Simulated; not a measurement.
# Does disorder add resistance in series? Al(111) layers with 75 % Ag

Two lengths of the disordered region are known. What area resistance does the third give?

**Method.** Plane waves with PAW datasets at their recommended cutoffs (420 eV for most), Fermi-Dirac smearing; ballistic transmission by layer matching. The area resistance is RA = A (h/2e²)(1/T − 1/N), with T the zone-mean transmission per spin and N the lead's channels, both averaged over a few energies near the Fermi level; for magnets each spin is taken apart, with h/e², and the two conduct in parallel. Lateral cell 2x2, PBE, a fresh random draw for each length.

Results; the value marked ? is to be predicted:

| length (Å) | channels N | RA (fΩ m²) |
| --- | --- | --- |
| 9.35 | 5.470 | 0.683 |
| 18.7 | 5.430 | 1.02 |
| 28.0 | 5.490 | ? |

**Estimate by hand.**

Ohm's law makes RA linear in the length: the slope is (1.02 − 0.683)/(18.7 − 9.35) = 0.0355 fΩ m² per Å, or 36 µΩ cm. Then 1.02 + 0.0355 × 9.35. Predicted: 1.35 fΩ m².

**The withheld run.**

1.19 fΩ m², so the prediction is 13 % too high. The three lengths together give 27 µΩ cm. The two increments are 0.33 and 0.18 fΩ m²; with one draw for each length, their difference can't be told from scatter.

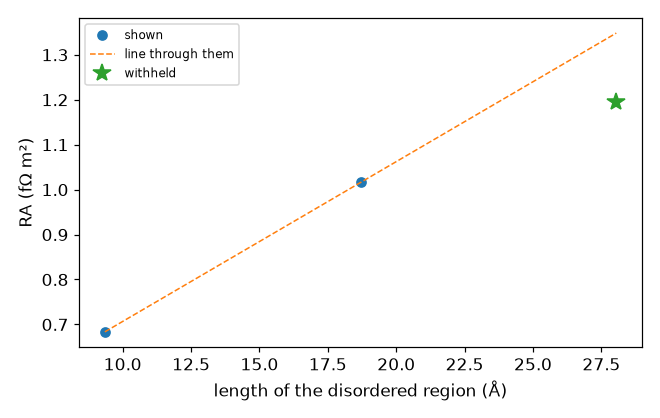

Area resistance against length.

Caveats: The scatterers repeat sideways with the small cell. The slope is a raw one; a model of isotropic scattering puts it 1.02 times the bulk value over these lengths. Atoms sit unrelaxed on the host's lattice, and the pair may not mix at random in practice.

Measured cost of this study's runs, whether or not they are used above (SCF and transmission, PBE, k-mesh 5×5×1, cutoff 420 eV), all on 4 threads of Arm Neoverse V1, shared host:

| formula | atoms | wall time |
| --- | --- | --- |
| Al7Ag3 | 40 | 7.3 min |
| Al4Ag3 | 56 | 13 min |
| AlAg | 72 | 22 min |
